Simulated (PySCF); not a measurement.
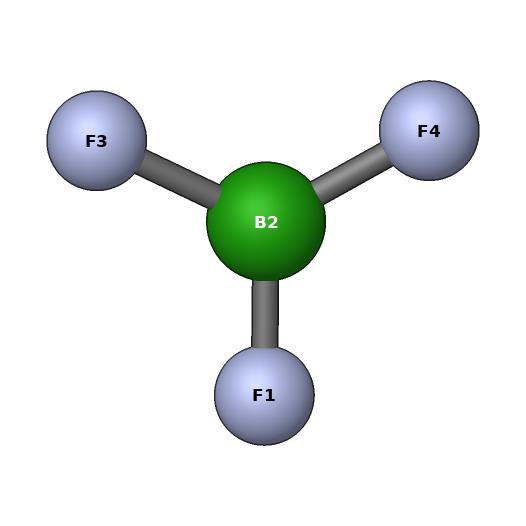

The questions are on isotropic NMR shieldings of the F atoms. Geometry: a frame of a GFN2-xTB molecular-dynamics simulation, not a minimum. Properties computed with GIAO PBE0/pcSseg-1 NMR shielding, non-relativistic, gas phase (PySCF 2.14.0).

List the isotropic NMR shieldings of the F atoms.

| atom | σ (ppm) |
| --- | --- |
| F1 | 277.0 |
| F3 | 280.1 |
| F4 | 287.5 |

Timing: the PBE0/pcSseg-1 NMR shielding run behind this (4 atoms in its input) took 5.4 s of wall time on one thread (processor not recorded).
